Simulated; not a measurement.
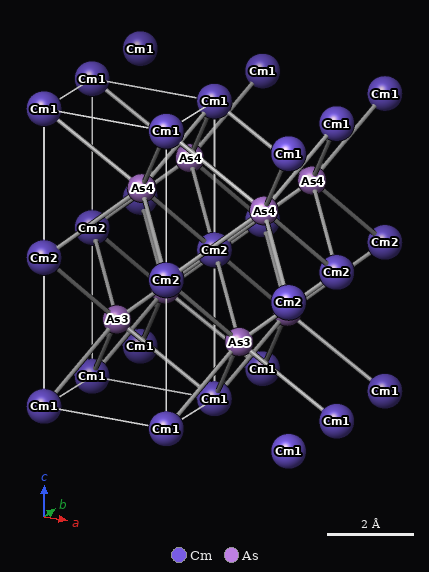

This is the input geometry for a relaxation of crystalline CmAs (built on the NiAs type) (coarse preliminary run). A ball-and-stick model of the cell of the calculation, repeated 2 × 2 × 1 with one cell outlined, seen slightly off an axis.

Case: volume 26.338 Å^3/atom.

Computed with DFT PBEsol, scalar-relativistic, plane waves, PAW.

Input
```yaml
crystal:
  lattice:
    - [4.1345268126, 0.0, 0.0]
    - [-2.0672634063, 3.5806052524, 0.0]
    - [0.0, 0.0, 7.1163336634]
  atoms:
    - { symbol: Cm, position: [0.0, 0.0, 0.0], spin: 7.42 }
    - { symbol: Cm, position: [0.0, 0.0, 0.5], spin: 7.42 }
    - { symbol: As, position: [0.3333333333, 0.6666666667, 0.25] }
    - { symbol: As, position: [0.6666666667, 0.3333333333, 0.75] }
basis:
  ecutwfc: 420
  ecutrho_ratio: 4
kpoints:
  mp_grid: { grid: [6, 6, 4] }
hamiltonian:
  xc: pbesol
scf:
  occupations: { method: gaussian, width: 0.05 }
output:
  forces: true
  stress: true
  eigenvalues: true
  populations: true
magnetization:
  spin_polarized: true
relax:
  f_tol: 0.04
  max_steps: 40
  cell: { stress_tol: 0.4, fix: [volume] }
```

Command:
```bash
dft run input.yaml --threads 4 --pin off --max-ram 4096MiB --backend cpu --events-out ev --progress --plain --runs-dir out
```

Question: Predict the outcome.

Answer: The atoms keep their places relative to the cell (all moves are under 0.005 Å). The drawn cell changes at constant volume: a = b 4.135 → 4.117 Å (−0.4 %), c 7.116 → 7.177 Å (+0.8 %). The space group stays P6_3/mmc (No. 194). Over 1 accepted move (3 points after the start) the energy falls by 0.8 meV per atom. All forces vanish by symmetry, so only the cell relaxes. The pressure goes from −1.91 to −2.00 GPa. The line search rejected the trial step at point 1 of the run. The SCF was repeated once at an unchanged geometry on a basis and grid sized afresh for the cell, which shifted the energy by less than 0.05 meV per atom at most. The run may lie on a higher electronic state than the lowest, so the end point isn't shown to be the ground-state structure. The run took 27 s on 4 threads of Arm Neoverse N1, on a shared host, peak memory 0.63 GiB.

Step by step:

```csv
step,"E − E(0), meV/atom","pressure, GPa",note
0,0.00,-1.91,
1,0.08,-2.11,rejected
2,-0.84,-2.00,
3,-0.84,-2.00,"same geometry, new basis"
```

The structure at the end:

```xyz
4
Lattice="4.1171 0.0000 0.0000 -2.0586 3.5655 0.0000 0.0000 0.0000 7.1766" Properties=species:S:1:pos:R:3 pbc="T T T"
Cm    4.1171    0.0000    7.1766
Cm    4.1171    0.0000    3.5883
As    0.0000    2.3770    1.7941
As    2.0586    1.1885    5.3824
```

The end point in the same view:

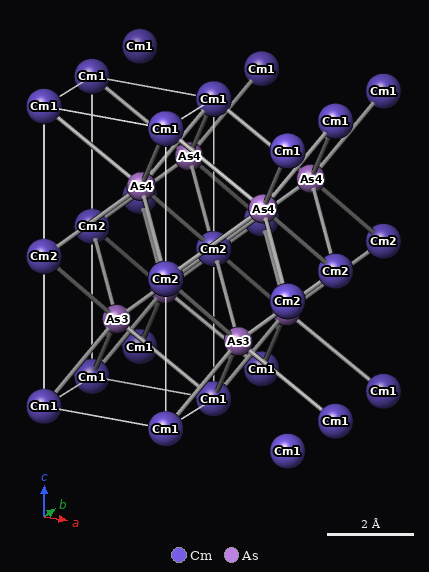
